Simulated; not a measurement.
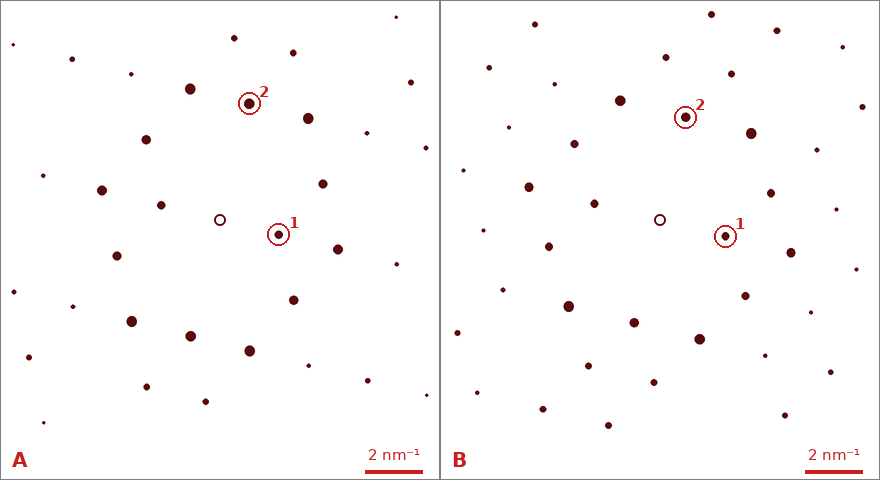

Kinematic electron diffraction patterns (200 kV, B = 0.5 Å², same scale) along [111] of the run's own cell, for the start and the end of one relaxation of Mg2S with DFT PBE, scalar-relativistic, plane waves, PAW. k mesh 10×10×10. The start is a generated model structure, and the relaxation ends in the nearest stationary point of its symmetry, not necessarily the ground state. Spot 1 is -1 1 0 and spot 2 is -1 -1 2 in both.

Start structure:

```yaml
crystal:
  lattice:
    - [-3.28756, 3.28756, 2.73657]
    - [3.28756, -3.28756, 2.73657]
    - [3.28756, 3.28756, -2.73657]
  atoms:
    - { symbol: Mg, position: [0.66700, 0.16700, 0.83400] }
    - { symbol: Mg, position: [0.16700, 0.33300, 0.50000] }
    - { symbol: Mg, position: [0.33300, 0.83300, 0.16600] }
    - { symbol: Mg, position: [0.83300, 0.66700, 0.50000] }
    - { symbol: S, position: [0.25000, 0.25000, 0.00000] }
    - { symbol: S, position: [0.75000, 0.75000, 0.00000] }
```

**Which pattern belongs to the start structure, and which to the relaxed one?**

A is the start: its cell gives d(1) = 4.649 Å, d(2) = 2.358 Å and an angle of 90.0°. B is the relaxed structure, with d(1) = 4.184 Å (-10.0 %), d(2) = 2.666 Å (+13.0 %) and 90.0°.

**Name reflections whose intensity changes strongly on relaxation.**

1 -2 1 goes from 57 to 31 % of the strongest spot.

**What did the relaxation do to the structure and the energy?**

The volume changed by +2.4 % to 20.19 Å³ an atom; with the mean shift removed, the atoms moved by up to 0.11 Å relative to the cell; the space group stayed I4/mcm (No. 140); the free energy fell by 340 meV an atom. Relaxed cell: a = 5.429 Å, b = 5.429 Å, c = 5.429 Å, α = 113.95°, β = 113.95°, γ = 100.84°.

The PBE cell relaxation behind this (6 atoms in its input) needed 4.2 min of wall time on one thread of Arm Neoverse V1, with a peak memory of 0.57 GiB. Launch command: `dft run input.yaml --threads 1 --pin off --max-ram 2560MiB --backend cpu --events-out ev --progress --plain --runs-dir out`. The host was shared with other jobs. The program was a development build.
